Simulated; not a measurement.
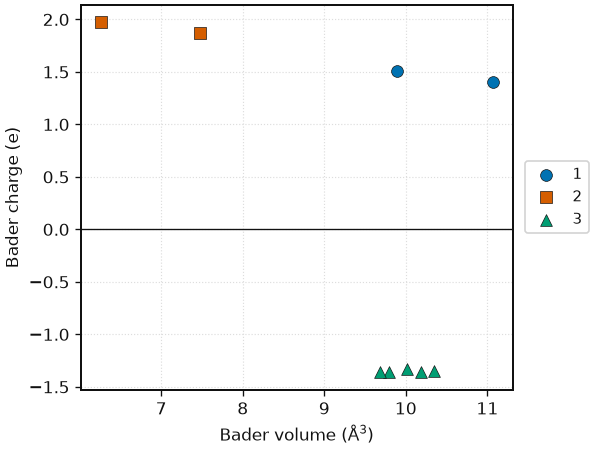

Bader charges of the atoms (positive: electrons lost), against the volumes of their basins.

System: Cr₂Ga₂O₅ (defect cell), 9 atoms in the cell; a = 4.73 Å, b = 4.48 Å, c = 5.17 Å, α = 113.28°, β = 113.90°, γ = 60.93°.

Method: DFT with r2SCAN, PAW plane waves, Ueff = 4.89 eV on Cr d, spin-polarised, 5×5×4 k mesh, Fermi-Dirac smearing of 0.1 eV.

Which number is which element?

Answer. 1 is Cr; 2 is Ga; 3 is O. The Bader charges are Ga from +1.87 to +1.97 e, Cr from +1.40 to +1.51 e and O −1.35 e.

The atoms aren't at rest in this cell (largest force 10.1 eV/Å), so the relaxed material can differ.

Timing: the run behind this (9 atoms in its input) took 79 s on 2 threads of AMD EPYC 9R45 (Zen 5). The host was shared, so the time is rough. The program was a development build.
